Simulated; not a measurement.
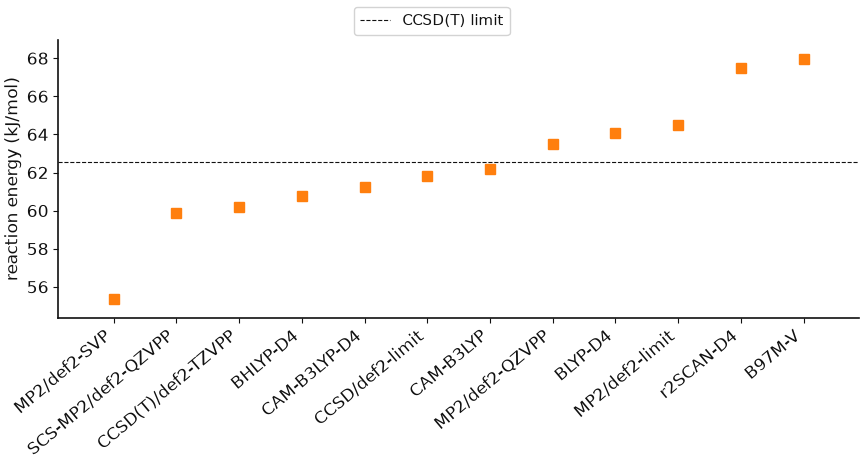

Electronic reaction energy of C₂H₈AlB (CC[BH][AlH2]) + C₂H₇N (CCN) → C₄H₁₁N (CCNCC) + AlBH₄ ([BH2][AlH2]) (SMILES in brackets) at several levels (functionals in def2-TZVPP unless a basis is named), isolated molecules at PBE0-D4 triple-zeta geometries, minima by their frequencies, no zero-point or thermal terms. The line is frozen-core CCSD(T) at the basis limit (MP2 extrapolated from triple and quadruple zeta, plus CCSD(T) less MP2 in a smaller set). No dispersion term is added to CAM-B3LYP. The distance of MP2/def2-SVP, SCS-MP2/def2-QZVPP, CCSD(T)/def2-TZVPP and MP2/def2-QZVPP to the limit includes basis error.

Question: What do zero-point energy and temperature add?

Answer: Zero-point change −2.2 kJ/mol; at 298.15 K and 1 bar the CCSD(T) limit plus thermal terms gives an enthalpy of reaction of 59.4 and a free energy of 66.9 kJ/mol (harmonic PBE0-D4 modes, ideal gas).

Question: Give the values.

Answer:
| level | kJ/mol | less CCSD(T) limit |
| --- | --- | --- |
| MP2/def2-SVP | 55.4 | −7.2 |
| SCS-MP2/def2-QZVPP | 59.9 | −2.6 |
| CCSD(T)/def2-TZVPP | 60.2 | −2.3 |
| BHLYP-D4 | 60.8 | −1.8 |
| CAM-B3LYP-D4 | 61.2 | −1.3 |
| CCSD/def2-limit | 61.8 | −0.7 |
| CAM-B3LYP | 62.2 | −0.4 |
| MP2/def2-QZVPP | 63.5 | 0.9 |
| BLYP-D4 | 64.1 | 1.5 |
| MP2/def2-limit | 64.5 | 1.9 |
| r2SCAN-D4 | 67.5 | 5.0 |
| B97M-V | 68.0 | 5.4 |
| CCSD(T) limit | 62.5 | 0.0 |

Caveats: one conformer of each flexible molecule.
